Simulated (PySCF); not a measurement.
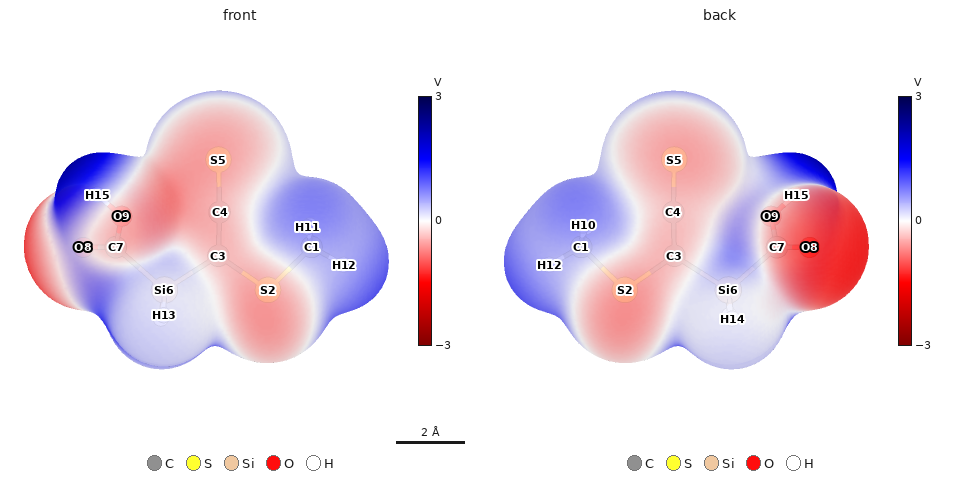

The picture shows: C$_{4}$H$_{6}$O$_{2}$S$_{2}$Si (SMILES CSC(=C=S)[SiH2]C(=O)O). The electrostatic potential painted on the density surface at 0.001 e/bohr³, seen from the front and from behind; the colour scale runs from red (negative) to blue (positive).

Geometry: GFN2-xTB.

All numbers below come from PySCF, PBE0/pcSseg-1, SCF density, gas phase, non-relativistic.

```yaml
atoms:
  - { symbol: C, position_ang: [3.0973, 0.1663, -0.2181] }
  - { symbol: S, position_ang: [1.8662, -1.1315, 0.0950] }
  - { symbol: C, position_ang: [0.3553, -0.2635, -0.2874] }
  - { symbol: C, position_ang: [0.3342, 0.9358, -0.7738] }
  - { symbol: S, position_ang: [0.2352, 2.3850, -1.3470] }
  - { symbol: Si, position_ang: [-1.1972, -1.2819, 0.0793] }
  - { symbol: C, position_ang: [-2.6925, -0.1531, -0.3319] }
  - { symbol: O, position_ang: [-3.6366, -0.4420, -1.0193] }
  - { symbol: O, position_ang: [-2.5851, 1.0321, 0.2751] }
  - { symbol: H, position_ang: [3.0409, 0.4790, -1.2568] }
  - { symbol: H, position_ang: [2.9142, 1.0064, 0.4456] }
  - { symbol: H, position_ang: [4.0666, -0.2751, -0.0099] }
  - { symbol: H, position_ang: [-1.2237, -1.5822, 1.5125] }
  - { symbol: H, position_ang: [-1.2349, -2.4752, -0.7631] }
  - { symbol: H, position_ang: [-3.3443, 1.6077, 0.0720] }
```

Question: Describe the electrostatic potential map.

Answer: The most negative region (about −1.4 V) lies over O8, the most positive (about +2.1 V) over H15. O8 is a likely acceptor of a hydrogen bond.

Run time: the PBE0/pcSseg-1 NMR shielding run behind this (15 atoms in its input) took 47 s of wall time on one thread of Arm Neoverse V2, with a peak memory of 0.91 GiB. The host was shared with other jobs, which can slow a run.
